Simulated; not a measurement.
# Structure: 1T-TiS₂ 5 layers

1T-TiS₂ 5 layers; a = 3.360 Å in the plane. The picture shows the structure after relaxing cell and atoms with PBE with D3(BJ) dispersion.

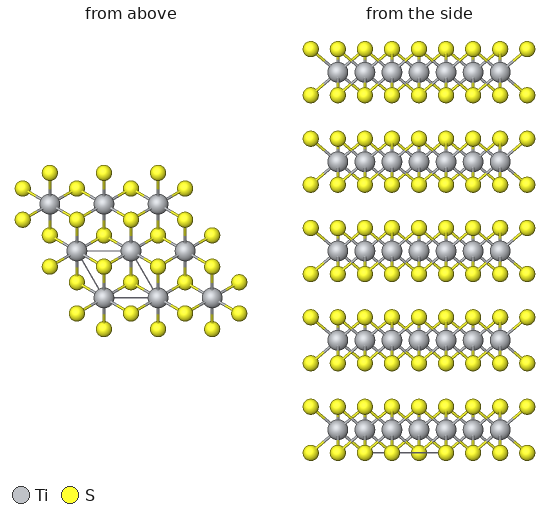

Five layers lie on one another. The gap between them, from the highest nuclei of one to the lowest of the next, measures 2.68 or 2.70 Å, and no bonds cross it. The closest atoms on its two sides are 3.32 Å apart. Around each Ti lie six S, at the corners of an octahedron, 2.41–2.42 Å away. Seen from above, the upper and lower neighbours of Ti show at different places, turned by about 60°, which tells the octahedron from a prism.

Cost of the run (cell relaxation, PBE-D3(BJ), TiS2, 15 atoms, k-mesh 12×12×1, cutoff 420 eV): 3 min of wall time on 4 threads of AMD EPYC 9R14 (Zen 4), shared host.
